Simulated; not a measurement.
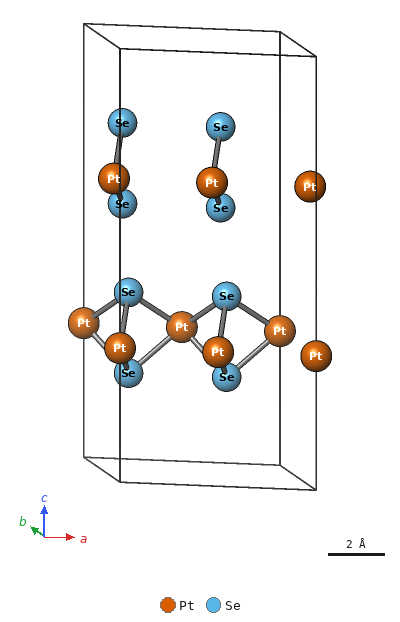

Fig. 1: The structure as given in the input (ball-and-stick view of the 2 × 1 repeat of the cell, with the vacuum cut short, seen slightly off an axis). An atom can appear more than once, as a periodic image. Near neighbours in the periodic cell (some may lie outside the picture): Pt has 6 Se at 2.55 Å; Se has 3 Pt at 2.55 Å.

PtSe2: single-point calculation

The run: single-point calculation of PtSe2 (slab, 6 atoms in the cell). Method and program: DFT PBE+D3(BJ), scalar-relativistic, plane waves, PAW, PAW set soft_1, no spin polarisation.

Figures and captions count atoms from 1; the log counts them from 0 in places.

The input:
```yaml
crystal:
  lattice:
    - [3.5659183671, 0.0, 0.0]
    - [-1.7829591835, 3.0881758937, 0.0]
    - [0.0, 0.0, 23.5292621005]
  atoms:
    - { symbol: Pt, position: [0.0, 0.0, 0.2553125338] }
    - { symbol: Se, position: [0.3333333333, 0.6666666667, 0.3193738511] }
    - { symbol: Se, position: [0.3333333333, 0.6666666667, 0.1912512165] }
    - { symbol: Pt, position: [0.0, 0.1666666667, 0.5177360226] }
    - { symbol: Se, position: [0.3333333333, 0.8333333333, 0.5817973399] }
    - { symbol: Se, position: [0.3333333333, 0.8333333333, 0.4536747053] }
basis:
  ecutwfc: 420
kpoints:
  mp_grid: { grid: [9, 9, 1] }
hamiltonian:
  xc: pbe
  pseudopotentials: { kind: paw, paw: { folder: soft_1 } }
  dispersion: d3bj
scf:
  occupations: { method: gaussian, width: 0.1 }
output:
  forces: true
  eigenvalues: true
  write_density: true
  write_potential: true
  elf: true
  volumetric_format: npy
efield:
  axis: 3
  dipole_correction: true
  ramp_width: 0.04
```

Run on 1 thread of Arm Neoverse V2, 24 GiB of memory available, shared host.

Command:
```bash
dft run input.yaml --threads 1 --pin off --max-ram 3072MiB --backend cpu --events-out ev --progress --plain --runs-dir out
```

Output:
```
Engine: dft, aarch64-unknown-linux-gnu
Pseudopotentials: kind: paw
Pseudopotential: Pt, paw, valence charge 18, recommended cutoff 420 eV (normal), [file]
Pseudopotential: Se, paw, valence charge 16, recommended cutoff 420 eV (normal), [file]
Functional definition: PBE
  parameter kappa = 0.804
  parameter beta = 0.06672455060314922
  exchange = pbe_x(kappa = kappa, mu = beta*pi^2/3)
  correlation = pbe_c(beta = beta)
Crystal: 6 atoms, lattice volume = 259.109 Å³
Basis set: ecut = 420 eV, 5017 PW (Γ), exchange–correlation on 48×48×320 points (8 copies of the dense FFT grid, shifted against one another)
Bands: 60, of which v1, the nominal top of the filled ones, is band 50 counted from 1 (49 counted from 0)
Symmetry: 1 space group operations
k-points: 41 of 81 (time reversal used)
Non-local potential: Pt, projectors of the file, l = 0: 3, l = 1: 2, l = 2: 2, l = 3: 1
Non-local potential: Se, projectors of the file, l = 0: 2, l = 1: 2, l = 2: 3, l = 3: 1
PAW form: soft (Blöchl's): semilocal exchange-correlation on the pseudo side does not see the compensation charge
PAW one-centre angular grid: Pt, 590 points (default); XC on 64 Gauss nodes
PAW one-centre angular grid: Se, 590 points (default); XC on 64 Gauss nodes
Initial density: superposition of atomic densities (neutral atoms: chi_scale 0, normalization atom)
Initial wavefunctions: pseudopotential atomic-orbital guess
Functional: x = pbe(κ = 0.804, μ = 0.2195149727645171), c = pbe(β = 0.06672455060314922)
SCF iter   1: F=—  HF=-46928.727865 eV  |F-HF|=—  |Δ(HF+E_count)|=         —  Δρ=4.54e-2  dr2=5.93e0  ethr=3.10e-3  p=0.000 e·Å  D=9.90e-6 V/Å  ΔV_dip=-0.00 eV  dr2_dipole=3.90e-7  V_vac-E_F(+/−)=4.58/4.58 eV  ⟨swp⟩=7.3  Hψ=9536  notcnv=0  defer=19
efield: sawtooth ramp at fractional position 0.8665 (placed from the atoms, in the widest stretch of the axis that holds none; the zero of the levels goes with the place), width 0.0400; the density the first Hamiltonian is built on has a dipole p = 0.000 e·Å; the dipole correction subtracts the counter field D = 9.90e-6 V/Å, which shifts the + side's vacuum level by -0.00 eV against the − side's; the planar-averaged density in the ramp window peaks in size at 1.5e-5 e/Å³
preconditioner: auto → LDOS  [metal: Δε(μ)=0.007 eV  Ē_g=9.079 eV  σ=0.100 eV  W_gap=0.04  n_scr=70 (ndim 8)  ℏωp=15.3 eV  f_vac=0.483  D(μ)=3.18/eV (n_scr^D=10)  β→1.0]
SCF iter   2: F=—  HF=-46928.087184 eV  |F-HF|=—  |Δ(HF+E_count)|=   6.41e-1  Δρ=2.32e-2  dr2=1.30e0  ethr=3.10e-3  p=0.000 e·Å  D=4.92e-5 V/Å  ΔV_dip=-0.00 eV  dr2_dipole=1.88e-5  V_vac-E_F(+/−)=4.82/4.82 eV  ⟨swp⟩=2.9  Hψ=5198  notcnv=0  defer=136
SCF iter   3: F=—  HF=-46927.704749 eV  |F-HF|=—  |Δ(HF+E_count)|=   3.82e-1  Δρ=5.57e-3  dr2=1.07e-1  ethr=1.30e-3  p=0.000 e·Å  D=4.52e-5 V/Å  ΔV_dip=-0.00 eV  dr2_dipole=2.18e-6  V_vac-E_F(+/−)=4.85/4.85 eV  ⟨swp⟩=2.3  Hψ=4799  notcnv=0  defer=128
SCF iter   4: F=—  HF=-46927.675550 eV  |F-HF|=—  |Δ(HF+E_count)|=   2.92e-2  Δρ=1.14e-3  dr2=7.00e-3  ethr=1.07e-4  p=-0.000 e·Å  D=-3.39e-5 V/Å  ΔV_dip=0.00 eV  dr2_dipole=1.55e-8  V_vac-E_F(+/−)=4.76/4.76 eV  ⟨swp⟩=2.3  Hψ=4349  notcnv=0  defer=134
SCF iter   5: F=—  HF=-46927.674598 eV  |F-HF|=—  |Δ(HF+E_count)|=   9.52e-4  Δρ=2.47e-4  dr2=1.71e-4  ethr=7.00e-6  p=-0.000 e·Å  D=-1.28e-6 V/Å  ΔV_dip=0.00 eV  dr2_dipole=7.89e-8  V_vac-E_F(+/−)=4.78/4.78 eV  ⟨swp⟩=2.0  Hψ=3090  notcnv=0  defer=134
SCF iter   6: F=—  HF=-46927.674656 eV  |F-HF|=—  |Δ(HF+E_count)|=   5.83e-5  Δρ=4.42e-5  dr2=1.11e-5  ethr=1.71e-7  p=0.000 e·Å  D=4.48e-6 V/Å  ΔV_dip=-0.00 eV  dr2_dipole=1.96e-9  V_vac-E_F(+/−)=4.78/4.78 eV  ⟨swp⟩=2.4  Hψ=4020  notcnv=0  defer=134
SCF iter   7: F=—  HF=-46927.674686 eV  |F-HF|=—  |Δ(HF+E_count)|=   2.93e-5  Δρ=7.32e-6  dr2=1.62e-7  ethr=1.11e-8  p=0.000 e·Å  D=3.20e-6 V/Å  ΔV_dip=-0.00 eV  dr2_dipole=5.36e-11  V_vac-E_F(+/−)=4.78/4.78 eV  ⟨swp⟩=2.7  Hψ=4035  notcnv=0  defer=134
SCF iter   8: F=-46927.674686 eV  HF=-46927.674686 eV  |F-HF|=7.29e-9  |Δ(HF+E_count)|=   5.71e-8  Δρ=2.21e-6  dr2=2.77e-8  ethr=1.00e-10  p=0.000 e·Å  D=6.26e-6 V/Å  ΔV_dip=-0.00 eV  dr2_dipole=3.15e-11  V_vac-E_F(+/−)=4.78/4.78 eV  ⟨swp⟩=20.0  Hψ=21230  notcnv=0
SCF 1 converged in 8 iterations: F = -46927.674686 eV  dr2 = 2.77e-8
  Residual-converged pass: ⟨swp⟩=1.0  Hψ=2624  notcnv=0  max |occ|·‖R‖ = 7.1e-9 eV (tolerance 1.0e-8 eV)  dr2=2.77e-8  dr2_onsite=7.30e-9  max |Δocc| = 1.4e-11
  greatest PAW one-centre occupation: 1.000 electrons in one spin orbital (limit 2), on the Pt atom at site 0 (counted from 0), in its partial waves of l = 0
```

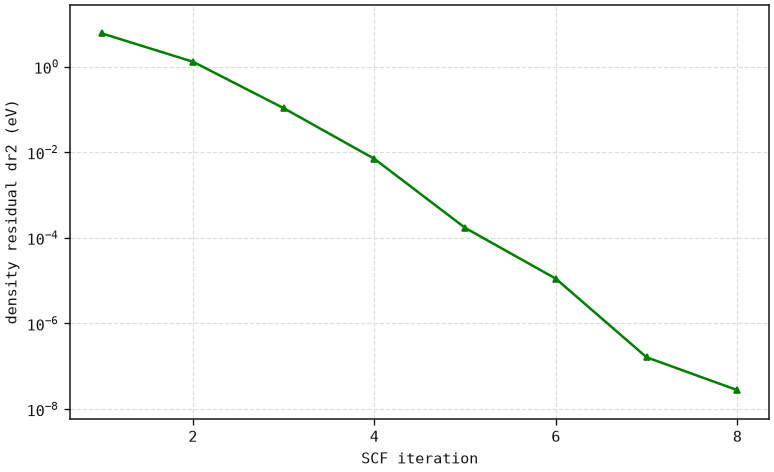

Fig. 2: Convergence of the self-consistent field: density residual dr2 against the SCF iteration. The residual falls at every step.

```
WARN: The output density's exchange-correlation potential varies sharply where the density is thin. Do not read a vacuum level from v_tot or v_xc, or from such a field of the output density. On a cell that repeats whose density bears no net charge and no dipole along the vacuum's axis use v_es (v_loc + v_h of the components); under efield.dipole_correction with no amplitude use v_es + v_field, which holds any external_charges[].barrier, or the levels of the report's work_function block, which leave it out; under a non-zero efield.amplitude the vacuum is tilted and has no level; on a cell that repeats and bears such a dipole with no correction it is tilted too, and efield.dipole_correction with no amplitude gives each side of its ramp a level where efield: is served; in a cell that repeats whose density bears a net charge (total_charge, or a fill off its count) it is curved and has none; of a slab under crystal.periodic whose density bears no net charge use v_es, which has a level on each side, short of where the two are joined; of another it falls or rises all the way out and has none; of a slab beside external_charges read slab_vacuum_level instead, which it has where they leave it neutral. The grid or the basis barely resolves most such structure, and the values can differ between equally converged runs; as a rule a tighter scf.convergence.dr2_threshold does not remove it. Where the density itself ripples (under the LDA too) a higher basis.ecutwfc lessens it. The files hold the spikes' plane waves up to the density's cutoff. Files: v_tot_of_output_density and the like, and their columns of v_z.tsv (output.write_potential); v_xc_of_output_density and the like, and their columns of v_comp_z.tsv (output.write_potential_components). Measured: with its Gaussian average of σ = 0.25 Å subtracted twice, the exchange-correlation potential is over 0.1 eV at 87 of the grid points where the equally averaged density (valence and model cores) is under 1e-3 e/Å³, and 0.213 eV at the most among them, at an averaged density of 2.8e-8 e/Å³. The input density's (outcome.potential() and, of a run that writes arrays, v_tot and v_xc) is over 0.1 eV, so measured, at 6 points of its own thin density, 0.132 eV at the most. See output.write_potential in the manual, Limitations
SCF converged after 8 iterations
Free energy (F): -46927.674686 eV
Harris-Foulkes:  -46927.674686 eV  (|F-HF|=7.29e-9)
Internal energy: -46927.658190 eV  (E = F + TS)
E sigma→0 (E₀):  -46927.666438 eV
Entropy (-TS):   -0.016496 eV (-2.749 meV/atom)
Fermi energy:    3.517003 eV
Dipole field:    D = 0.000013 V/Å  (p = 0.000018 e·Å, saw-weighted, corrected)
Work function:   Φ+ = 4.7778 eV   Φ− = 4.7780 eV
Levels:          The Fermi level and band energies are counted from a zero that moves with the ramp; work functions are not
--- Per-component energies (eV) ---
  E_band       = -2872.723829
  E_kinetic    = 1632.958055
  E_local      = -99120.009098  (includes V_loc(G=0)·N_el)
  E_nonlocal   = -1005.559796
  E_hartree    = 48956.537001
  E_xc         = -802.552324
  E_vxc        = -900.937356  (∫ρ·V_xc dr)
  E_paw        = -27490.395251  (= ΣΔE_a)
  E_vpaw       = -1392.224072  (= ΣTr[D̂ρ^β])
  E_aug_tail   = 0.000686  (compensation charges beyond the density's cutoff)
  E_efield     = 0.000000  (sawtooth field / dipole correction)
  E_vefield    = 0.000000  (∫n·V_field dr)
  E_ewald      = 30903.554783
  E_disp       = -2.192246  (pairwise vdW)
  E_smearing   = -0.016496  (= −TS)
  E_closure    = 0.000000  (closes the sum)
  Σ components = -46927.674686   (vs F -46927.674686, Δ=0.00e0)
--- Forces (eV/Å), atoms counted from 1 ---
  atom   1  Pt     0.02590377    -0.02885441     0.33729774
  atom   2  Se    -0.00486867    -0.00584041     0.00909030
  atom   3  Se    -0.00912099     0.01407371    -0.13231128
  atom   4  Pt    -0.01203737     0.03686152    -0.33730032
  atom   5  Se     0.00762763    -0.01493569     0.13229832
  atom   6  Se    -0.00749211    -0.00129647    -0.00907524
  max |Σ_I F_I| component: 1.23e-5 eV/Å
--- Band table (eV; the first three rows and the last of 41) ---
  k-point 0: bands = ["-95.4862", "-95.4861", "-49.8959", "-49.8959", "-49.5324", "-49.5324", "-49.5302", "-49.5302", "-45.1946", "-45.1921", "-45.1870", "-45.1866", "-45.1854", "-45.1850", "-45.1619", "-45.1619", "-45.1610", "-45.1610", "-45.0514", "-45.0514", "-45.0512", "-45.0512", "-45.0298", "-45.0298", "-45.0292", "-45.0292", "-45.0216", "-45.0216", "-11.7353", "-11.5868", "-10.2655", "-10.0319", "-3.3572", "-2.7550", "-1.3668", "-1.3647", "-1.3573", "-1.3543", "-0.7956", "-0.7936", "-0.7865", "-0.7833", "0.4415", "0.9724", "1.2921", "2.6165", "4.0091", "4.0623", "4.1788", "4.2087", "4.3411", "4.3514", "4.4010", "4.4339", "6.2838", "6.7454", "7.8233", "8.0231", "9.0397", "9.5151"]
  k-point 1: bands = ["-95.4861", "-95.4861", "-49.8957", "-49.8957", "-49.5345", "-49.5335", "-49.5318", "-49.5308", "-45.1945", "-45.1920", "-45.1870", "-45.1866", "-45.1854", "-45.1850", "-45.1619", "-45.1618", "-45.1609", "-45.1609", "-45.0514", "-45.0513", "-45.0512", "-45.0511", "-45.0298", "-45.0298", "-45.0292", "-45.0292", "-45.0215", "-45.0215", "-11.6150", "-11.4657", "-10.2032", "-9.9763", "-3.2151", "-2.6150", "-1.5779", "-1.5549", "-1.2441", "-1.2308", "-0.9811", "-0.9120", "-0.9007", "-0.8984", "0.4257", "0.8390", "1.4177", "2.5913", "3.4843", "3.7242", "3.7575", "3.9548", "4.0206", "4.1459", "4.2398", "4.3228", "7.0337", "7.3835", "8.0483", "8.2438", "9.3101", "10.1206"]
  k-point 2: bands = ["-95.4860", "-95.4860", "-49.8953", "-49.8953", "-49.5398", "-49.5382", "-49.5339", "-49.5323", "-45.1943", "-45.1919", "-45.1870", "-45.1866", "-45.1854", "-45.1849", "-45.1619", "-45.1615", "-45.1609", "-45.1605", "-45.0514", "-45.0512", "-45.0509", "-45.0507", "-45.0298", "-45.0297", "-45.0293", "-45.0292", "-45.0213", "-45.0213", "-11.2881", "-11.1373", "-10.0364", "-9.8286", "-2.8827", "-2.3815", "-2.0519", "-1.9034", "-1.3339", "-1.1872", "-1.1744", "-1.1651", "-0.8923", "-0.8777", "0.1826", "0.4278", "1.3855", "2.0665", "2.7281", "3.0920", "3.2119", "3.3521", "3.4898", "3.9566", "4.4269", "4.5801", "7.8557", "8.1822", "8.5237", "8.6980", "9.4815", "9.9843"]
  k-point 40: bands = ["-95.4858", "-95.4858", "-49.8946", "-49.8946", "-49.5468", "-49.5463", "-49.5373", "-49.5368", "-45.1940", "-45.1915", "-45.1869", "-45.1865", "-45.1855", "-45.1851", "-45.1616", "-45.1614", "-45.1603", "-45.1601", "-45.0512", "-45.0511", "-45.0503", "-45.0503", "-45.0299", "-45.0299", "-45.0291", "-45.0291", "-45.0210", "-45.0210", "-10.6403", "-10.4816", "-9.7180", "-9.5435", "-3.0660", "-2.9360", "-2.1992", "-2.0470", "-2.0263", "-1.5667", "-1.2992", "-1.1254", "-0.3050", "-0.2248", "0.0609", "0.1928", "0.5886", "1.0760", "1.5853", "1.6804", "2.3483", "2.6455", "3.7536", "4.3578", "4.6033", "5.0407", "6.8362", "7.6387", "9.4249", "9.8147", "10.1036", "10.3139"]
```

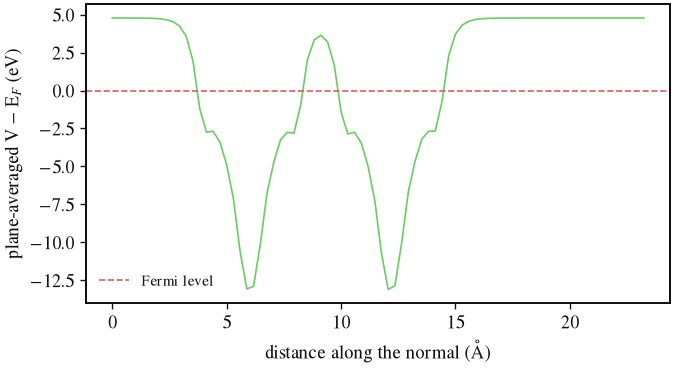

Fig. 3: Plane average of the electrostatic potential energy of an electron across the cell, from the Fermi level. The vacuum level lies 4.78 eV above the Fermi level.

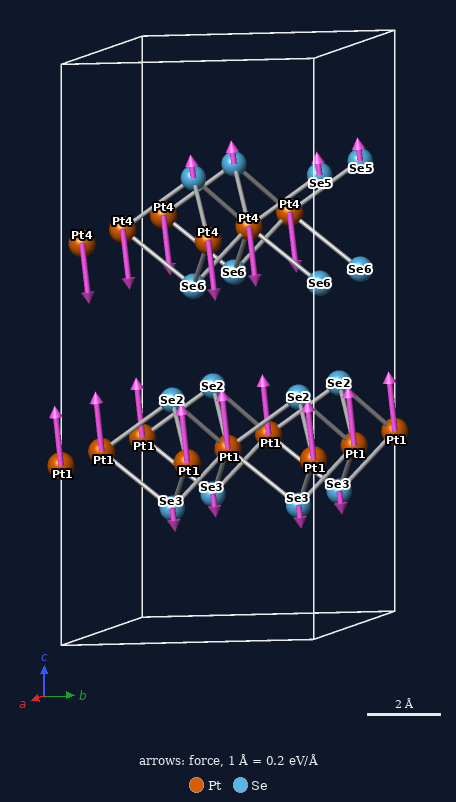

Fig. 4: Forces on the atoms as pink arrows (ball-and-stick view of the 2 × 2 repeat of the cell, with the vacuum cut short, seen slightly off an axis; atoms are numbered from 1 in the order of the input); the smallest are left out. The largest act on Pt1, Pt4 (0.34 eV/Å); Se3, Se5 (0.13 eV/Å). The geometry is not a stationary point of this energy.

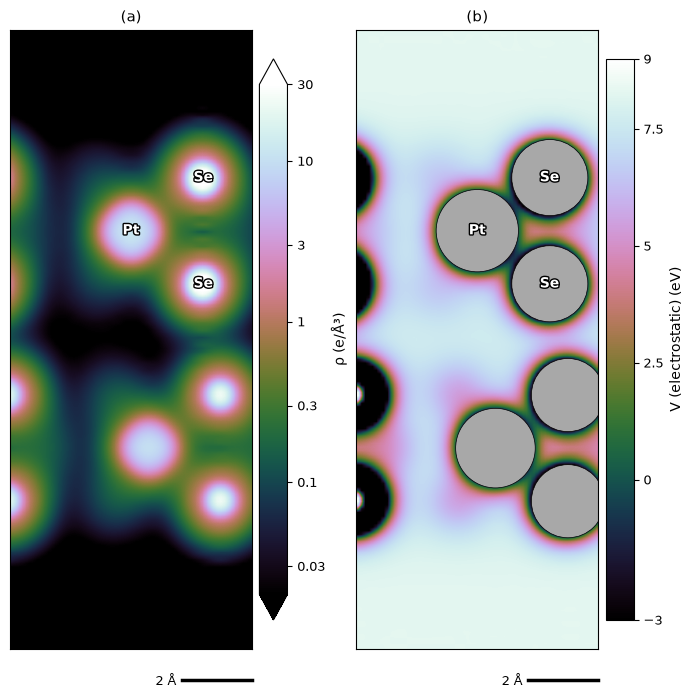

Fig. 5: (a) valence electron density; (b) electrostatic potential energy of an electron on the (110) plane of the calculation cell, a cut from vacuum to vacuum. Grey discs, where drawn, cover atomic cores. Atoms in the plane: Pt and Se. Pt–Se (2.55 Å): ρ is about 0.53 e/Å³ halfway. The density dies away to nearly zero in the vacuum. In a PAW calculation such maps are meaningful between the atoms, not at the nuclei.

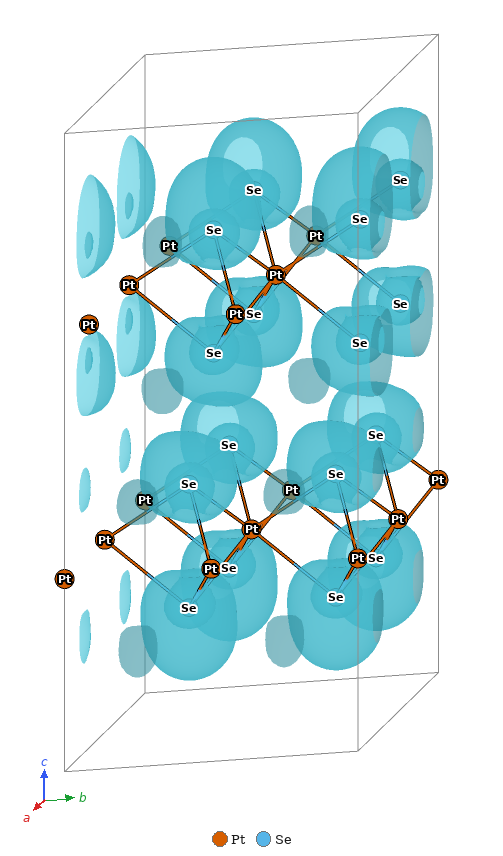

Fig. 6: Isosurface of the ELF at 0.65 (cyan), seen slightly off an axis. Only the valence region is drawn (cores and ρ < 0.01 e/Å³ removed). Sticks mark near contacts. Values along the shortest contacts: Pt–Se (2.55 Å): the ELF is about 0.45 at the midpoint.

Key numbers:

- outcome: converged
- electrons treated: 100
- free energy: −46927.6747 eV
- work function, top face: 4.78 eV
- work function, bottom face: 4.78 eV
- Fermi energy: 3.517 eV
- gap on the k-point mesh: none (metallic)
- work function (upper face): 4.78 eV
- largest force (length of the vector): 0.340 eV/Å
- wall time: 79 s
- peak memory: 0.69 GiB

Notes:

The program warns: the exchange-correlation potential is rough where the density is thin. Spin–orbit coupling is left out, which matters for Pt.
